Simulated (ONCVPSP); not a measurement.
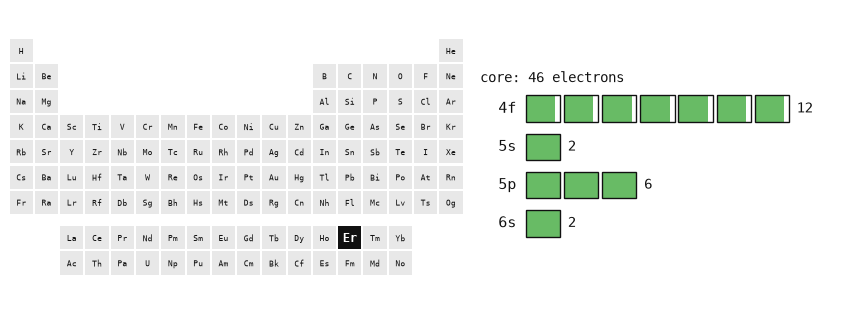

Left, the place of erbium in the periodic table; right, the valence shells of the reference configuration: a box for each of the 2l + 1 orbitals, shaded by the share of the shell that is filled, with the electron count at the right.

## Pseudopotential generation for Er

- system: erbium (Er, Z = 68), core [Kr] 4d10, reference valence 4f12 5s2 5p6 6s2, valence charge 22.
- method: ONCV potential, PBE, scalar-relativistic, made with ONCVPSP 4.0.1

### Input
```
# ATOM AND REFERENCE CONFIGURATION
# atsym  z   nc   nv     iexc    psfile
  Er 68.00    9    4        4      upf
#
#   n    l    f
    1    0    2.00
    2    0    2.00
    2    1    6.00
    3    0    2.00
    3    1    6.00
    3    2   10.00
    4    0    2.00
    4    1    6.00
    4    2   10.00
    4    3   12.00
    5    0    2.00
    5    1    6.00
    6    0    2.00
#
# PSEUDOPOTENTIAL AND OPTIMIZATION
# lmax
    3
#
#   l,   rc,      ep,       ncon, nbas, qcut
    0    1.95    0.00    4    7    5.80
    1    2.20    0.00    4    8    5.60
    2    1.95    0.13    3    7    5.80
    3    1.05    0.00    4    9   16.60
#
# LOCAL POTENTIAL
# lloc, lpopt,  rc(5),   dvloc0
    4    5    0.85    2.00
#
# VANDERBILT-KLEINMAN-BYLANDER PROJECTORs
# l, nproj, debl
    0    2    1.70
    1    2    0.90
    2    1    0.50
    3    1    3.90
#
# MODEL CORE CHARGE
# icmod, fcfact, rcfact
    0    0.00    0.00
#
# LOG DERIVATIVE ANALYSIS
# epsh1, epsh2, depsh
   -3.00    5.00    0.02
#
# OUTPUT GRID
# rlmax, drl
    6.00    0.01
#
# TEST CONFIGURATIONS
# ncnf
    4
# nvcnf
#   n    l    f
    4
    4    3   12.00
    5    0    2.00
    5    1    6.00
    6    0    1.00
#
    4
    4    3   12.00
    5    0    2.00
    5    1    6.00
    6    0    0.00
#
    4
    4    3   11.00
    5    0    2.00
    5    1    6.00
    6    0    0.00
#
    5
    4    3   12.00
    5    0    2.00
    5    1    6.00
    6    0    1.00
    5    2    1.00
#
```

Hardware: 1 CPU thread, shared host.

Run as:
```bash
oncvpsp.x < Er.dat > Er.out
```

### Output (extracts)
```
ONCVPSP  (Optimized Norm-Conservinng Vanderbilt PSeudopotential)
scalar-relativistic version 4.0.1

#   n    l    f        energy (Ha)
    1    0    2.00    -2.1085700E+03
    2    0    2.00    -3.5422781E+02
    2    1    6.00    -3.1327089E+02
    3    0    2.00    -7.9368619E+01
    3    1    6.00    -6.6912222E+01
    3    2   10.00    -5.1332466E+01
    4    0    2.00    -1.5655450E+01
    4    1    6.00    -1.1559801E+01
    4    2   10.00    -6.0764935E+00
    4    3   12.00    -1.1525825E-01
    5    0    2.00    -1.9058635E+00
    5    1    6.00    -9.6958197E-01
    6    0    2.00    -1.4079523E-01

Reference configufation results
  iterations    36
  all-electron total energy (Ha)   -1.30863697D+04

Begin loop to  construct optimized pseudo wave functions
and semi-local pseudopoentials for all angular momenta

Calculating optimized projector #   1

 for l=   0

    Fraction of norm inside rc  0.935988
    Optimizing pswf for qcut=   5.81 a_B^-1,  ecut=  16.87 Ha
    Residual kinetic energy error=  2.17D-05 Ha

    Energy error per electron        Cutoff
         Ha          eV             Ha
         0.01000     0.27211        9.49
         0.00100     0.02721       12.89
         0.00010     0.00272       15.28
         0.00001     0.00027       23.55

Calculating optimized projector #   2

 for l=   0

    Fraction of norm inside rc  0.043480
    Optimizing pswf for qcut=   5.81 a_B^-1,  ecut=  16.87 Ha
    Residual kinetic energy error=  1.60D-05 Ha

    Energy error per electron        Cutoff
         Ha          eV             Ha
         0.01000     0.27211        4.88
         0.00100     0.02721       11.29
         0.00010     0.00272       14.61
         0.00001     0.00027       17.87

WARNING wellstate: negative energy specified for n= 6 l=  1
WARNING scattering state with energy  0.25000000
WARNING will be used for the first projector

   Wellstate for l =  1  n =  6
     eigenvalue =   0.2500
     asymptotic potential =   0.7500
     half-point radius =  4.1789

Calculating optimized projector #   1

 for l=   1

    Fraction of norm inside rc  0.897183
    Optimizing pswf for qcut=   5.61 a_B^-1,  ecut=  15.73 Ha
    Residual kinetic energy error=  1.16D-06 Ha

    Energy error per electron        Cutoff
         Ha          eV             Ha
         0.01000     0.27211        6.26
         0.00100     0.02721        8.20
         0.00010     0.00272        9.63
         0.00001     0.00027       11.42

Calculating optimized projector #   2

 for l=   1

    Fraction of norm inside rc  0.110857
    Optimizing pswf for qcut=   5.61 a_B^-1,  ecut=  15.73 Ha
    Residual kinetic energy error=  5.94D-06 Ha

    Energy error per electron        Cutoff
         Ha          eV             Ha
         0.01000     0.27211        5.39
         0.00100     0.02721        7.27
         0.00010     0.00272        9.37
         0.00001     0.00027       14.74

WARNING wellstate: moderately localized bound state found for n= 5 l=  2
WARNING scattering state with energy  0.05000000
WARNING will be used for the first projector

   Wellstate for l =  2  n =  5
     eigenvalue =   0.0500
     asymptotic potential =   0.5500
     half-point radius =  3.8266

Calculating optimized projector #   1

 for l=   2

    Fraction of norm inside rc  0.399221
    Optimizing pswf for qcut=   5.81 a_B^-1,  ecut=  16.87 Ha
    Residual kinetic energy error=  2.95D-07 Ha

    Energy error per electron        Cutoff
         Ha          eV             Ha
         0.01000     0.27211        7.22
         0.00100     0.02721       10.06
         0.00010     0.00272       12.45
         0.00001     0.00027       14.28

Calculating optimized projector #   1

 for l=   3

    Fraction of norm inside rc  0.768220
    Optimizing pswf for qcut=  16.59 a_B^-1,  ecut= 137.59 Ha
    Residual kinetic energy error=  9.42D-05 Ha

    Energy error per electron        Cutoff
         Ha          eV             Ha
         0.01000     0.27211      103.44
         0.00100     0.02721      117.80
         0.00010     0.00272      135.85

Construct Vanderbilt / Kleinmman-Bylander projectors

B matrix Hermiticity error, ll=   0
   1   2    1.4911E-04

  Orthonormal projector coefficients  1.8585E+01  1.4327E+00

B matrix Hermiticity error, ll=   1
   1   2    1.2561E-04

  Orthonormal projector coefficients  1.2140E+01  7.1158E-01

Pseudoatom total energy -189.389316

Diagnostic tests using Vanderbilt-Kleinman-Bylander pseudopotentials
  1 or more projectors used as specified by nproj input data

   l    rcore       rmatch      e in        delta e   norm test  slope test

   0   1.9545412   2.0138853  -1.9058635   0.0000015   1.0001597   1.0001548
   0   1.9545412   2.0138853  -0.1407952   0.0000018   1.0000295   1.0000242

   1   2.2029490   2.2698353  -0.9695820  -0.0000011   1.0000866   1.0000894
   1   2.2029490   2.2698353   0.2500000   0.0000032   1.0003019   1.0003019

   2   1.9545412   2.0138853   0.0500000   0.0000073   1.0000012   1.0000012

   3   1.0554868   1.0875337  -0.1152583   0.0000219   1.0000243   0.9999879

 Testing for bound ghosts
   n   l    E NL Schr. Eq   E Basis Diag.   E Cutoff

       0                       -8.322094     49.79  WARNING - GHOST(-)
   1   0       -1.905862       -1.905842     49.79
   2   0       -0.140793       -0.086076     49.79

   2   1       -0.969583       -0.969574     62.63

   3   2       -0.033628       -0.002194     47.90

   4   3       -0.115236       -0.107555    348.95

 Testing for highly-localized positive-energy ghosts
       l    <radius>/rc     E Basis Diag.   E Cutoff

       1        0.204298        0.842494     62.63  WARNING - GHOST(+)

Test configuration 0

   n   l     f        eae           eps        diff
   1   0  2.0000-2108.56997619
   2   0  2.0000 -354.22780503
   2   1  6.0000 -313.27089243
   3   0  2.0000  -79.36861949
   3   1  6.0000  -66.91222212
   3   2 10.0000  -51.33246577
   4   0  2.0000  -15.65544984
   4   1  6.0000  -11.55980146
   4   2 10.0000   -6.07649350
   4   3 12.0000   -0.11525825   -0.11523640    2.19D-05
   5   0  2.0000   -1.90586348   -1.90586198    1.49D-06
   5   1  6.0000   -0.96958197   -0.96958307   -1.10D-06
   6   0  2.0000   -0.14079523   -0.14079345    1.78D-06

    Total energies and differences
      AE_ref= -1.30863697D+04  AE_tst= -1.30863697D+04  dif=  0.00D+00
      PS_ref= -1.89389316D+02  PS_tst= -1.89389316D+02  dif= -1.53D-12
      PSP excitation error=  1.53D-12

Test configuration 1

   n   l     f        eae           eps        diff
   1   0  2.0000-2108.81267531
   2   0  2.0000 -354.46951302
   2   1  6.0000 -313.51273759
   3   0  2.0000  -79.60899947
   3   1  6.0000  -67.15262835
   3   2 10.0000  -51.57299506
   4   0  2.0000  -15.89635261
   4   1  6.0000  -11.80091098
   4   2 10.0000   -6.31788778
   4   3 12.0000   -0.35717250   -0.35730828   -1.36D-04
   5   0  2.0000   -2.15041542   -2.15004646    3.69D-04
   5   1  6.0000   -1.21359491   -1.21334405    2.51D-04
   6   0  1.0000   -0.33288333   -0.33282476    5.86D-05

    Total energies and differences
      AE_ref= -1.30863697D+04  AE_tst= -1.30861342D+04  dif=  2.35D-01
      PS_ref= -1.89389316D+02  PS_tst= -1.89154688D+02  dif=  2.35D-01
      PSP excitation error=  8.59D-04

Test configuration 2

   n   l     f        eae           eps        diff
   1   0  2.0000-2109.09845160
   2   0  2.0000 -354.75338343
   2   1  6.0000 -313.79680787
   3   0  2.0000  -79.89071923
   3   1  6.0000  -67.43438579
   3   2 10.0000  -51.85494456
   4   0  2.0000  -16.17887930
   4   1  6.0000  -12.08374539
   4   2 10.0000   -6.60113079
   4   3 12.0000   -0.64079225   -0.64134036   -5.48D-04
   5   0  2.0000   -2.43733298   -2.43649286    8.40D-04
   5   1  6.0000   -1.49837170   -1.49777926    5.92D-04

    Total energies and differences
      AE_ref= -1.30863697D+04  AE_tst= -1.30856947D+04  dif=  6.75D-01
      PS_ref= -1.89389316D+02  PS_tst= -1.88715303D+02  dif=  6.74D-01
      PSP excitation error=  9.81D-04

Test configuration 3

psatom: WARNING lschvkbb convergence error n,l,iter=   4   3   3
ea(ii),et,emin,emax -1.152364E-01 -1.267600E-01 -1.267600E-01 -1.267600E-01
run_config: WARNING for fully non-local PS atom, stg. 1
 WARNING no output for configuration 4

Test configuration 4

   n   l     f        eae           eps        diff
   1   0  2.0000-2108.55596304
   2   0  2.0000 -354.21195068
   2   1  6.0000 -313.25507348
   3   0  2.0000  -79.35345601
   3   1  6.0000  -66.89705126
   3   2 10.0000  -51.31711177
   4   0  2.0000  -15.63975888
   4   1  6.0000  -11.54389180
   4   2 10.0000   -6.06013473
   4   3 12.0000   -0.09813909   -0.09909407   -9.55D-04
   5   0  2.0000   -1.88598404   -1.88646410   -4.80D-04
   5   1  6.0000   -0.95184186   -0.95179154    5.03D-05
   6   0  1.0000   -0.13833597   -0.13840739   -7.14D-05
   5   2  1.0000   -0.02928609   -0.02921765    6.84D-05

    Total energies and differences
      AE_ref= -1.30863697D+04  AE_tst= -1.30862619D+04  dif=  1.08D-01
      PS_ref= -1.89389316D+02  PS_tst= -1.89280909D+02  dif=  1.08D-01
      PSP excitation error= -6.11D-04
```

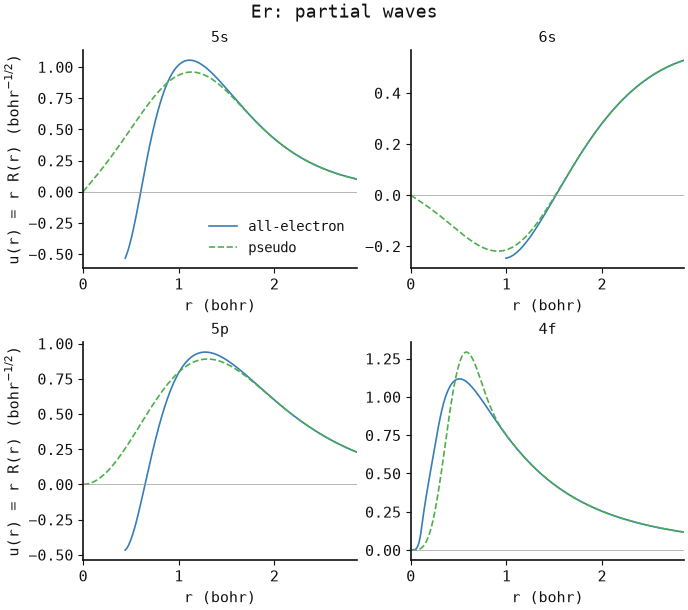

All-electron valence functions (solid) with their pseudo partners (dashed). The innermost oscillations of some all-electron curves aren't drawn. Reference configuration 4f12 5s2 5p6 6s2.

- Matching radii: 5s at 1.95 bohr; 6s at 1.95 bohr; 5p at 2.20 bohr; 4f at 1.05 bohr. The curves merge smoothly, so the plot gives these only roughly.
- Nodes of the pseudo-waves: 5s has no node; 6s has a node at about 1.5 bohr; 5p has no node; 4f has no node. A node in 6s is expected, since a lower shell of the same l is also in the valence and the two must stay orthogonal.
- Cutoffs needed: 118 Ha (loose) and 136 Ha (tight), as the cutoffs at which the residual kinetic energy of the hardest occupied pseudo-wave falls to 1 and 0.1 mHa per electron. The potential isn't sound: its ghost test gives GHOST(-) flagged for s at -226.5 eV; GHOST(+) flagged for p at 22.9 eV.

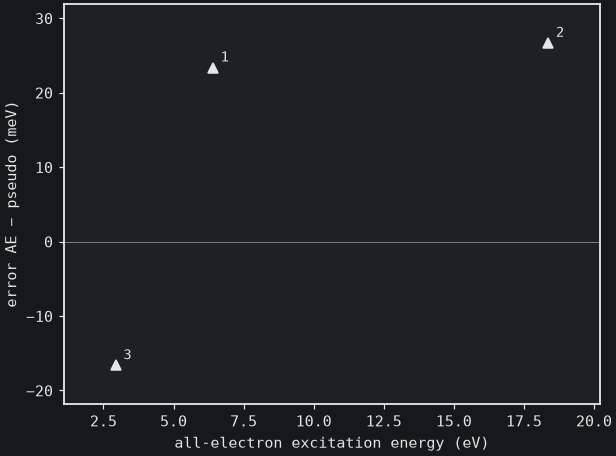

Errors, all-electron minus pseudo, of the energies of valence configurations relative to the unpolarised reference 4f12 5s2 5p6 6s2. Points: 1 = 4f12 5s2 5p6 6s1; 2 = 4f12 5s2 5p6 6s0; 3 = 4f12 5s2 5p6 5d1 6s1. Not all tests gave a result: 1 of 4 tests not solved.

- Worst configuration: 4f12 5s2 5p6 6s0 (charge +2): the error is +27 meV on an all-electron energy of +18.37 eV relative to the reference, or 0.15 %.
- Errors in meV: 4f12 5s2 5p6 6s1: +23; 4f12 5s2 5p6 6s0: +27; 4f12 5s2 5p6 5d1 6s1: -17.
- Configurations within 10 meV and within 50 meV: 0 and 3 of 3.

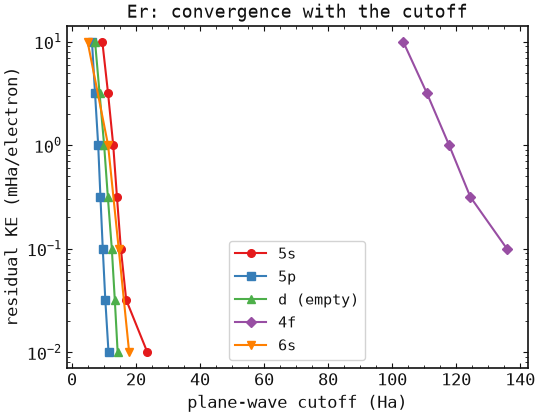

Residual kinetic energy of the pseudo-waves (the first of each channel, and further valence shells) beyond the plane-wave cutoff, as the generator prints it.

- Cutoffs for 1 mHa per electron: 4f: 118 Ha; 5s: 13 Ha; 6s: 11 Ha; d (empty): 10 Ha; 5p: 8.2 Ha.
- Hardest wave at 1 mHa per electron: 4f, with rc = 1.05 bohr and qcut = 16.6 1/bohr. The optimisation minimises, but can't always remove, the kinetic energy above qcut²/2 = 137.8 Ha, and a larger rc would as a rule soften the wave at some cost in transferability.
- Cutoffs for the occupied states: 118 Ha for 1 mHa and 136 Ha for 0.1 mHa per electron. The first is set by 4f.

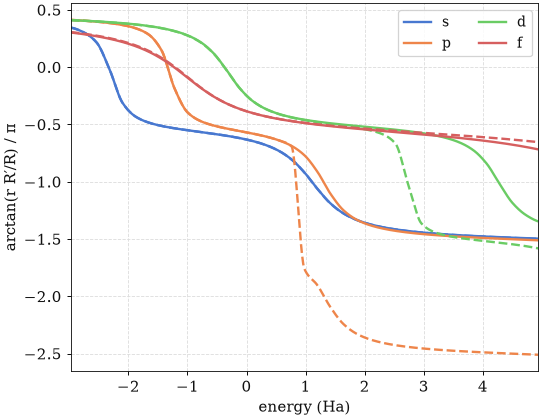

Unwrapped phase arctan(r R′/R) in units of π against energy, all-electron (solid) and pseudo (dashed); the pseudo phase is matched to the all-electron one at the reference energy. Here R(r) is the radial function. A near-vertical step is a level narrower than the spacing of the points behind the curves.

- Range over which the phases agree within 0.05 rad: s: over the whole range drawn; p: up to about 0.8 Ha; d: up to about 1.9 Ha; f: up to about 3.1 Ha.
- Ghost states: Going away from the reference energies, the phases part by more than π/2 in: p at about 0.9 Ha (above its reference energy, pseudo phase lower, at the flagged ghost); d at about 2.8 Ha (above its reference energy, pseudo phase lower). Such a step is either a state that only one of the two atoms has or an ordinary level shifted in energy. The separate test gives: GHOST(-) flagged for s at -226.5 eV; GHOST(+) flagged for p at 22.9 eV. The bound ghosts lie below the range of the plot.

### Summary

- outcome: generated, with a ghost state
- cutoffs needed: 118 Ha and 136 Ha (the cutoffs at which the residual kinetic energy of the hardest occupied pseudo-wave falls to 1 and 0.1 mHa per electron)
- ghost test: GHOST(-) flagged for s at -226.5 eV; GHOST(+) flagged for p at 22.9 eV
- configuration tests: 1 of 4 tests not solved
- largest excitation error among the tests solved: +27 meV (all-electron minus pseudo) for 4f12 5s2 5p6 6s0
- clearest signs, in the scattering phases, of states that the all-electron atom lacks: p near 0.8 Ha
- range over which the phases arctan(r R′/R) at the test radius agree within 0.05 rad (a looser test near the poles than one of phase shifts): s: over the whole range computed; p: up to about 0.8 Ha; d: up to about 1.9 Ha; f: up to about 3.1 Ha
- wall time: 4.6 s

### Notes

The potential has a bound ghost state, so it can't be used as it stands. Warnings of the program, in the generation or the tests: wellstate: moderately localized bound state found for n= 5 l= 2; wellstate: negative energy specified for n= 6 l= 1.
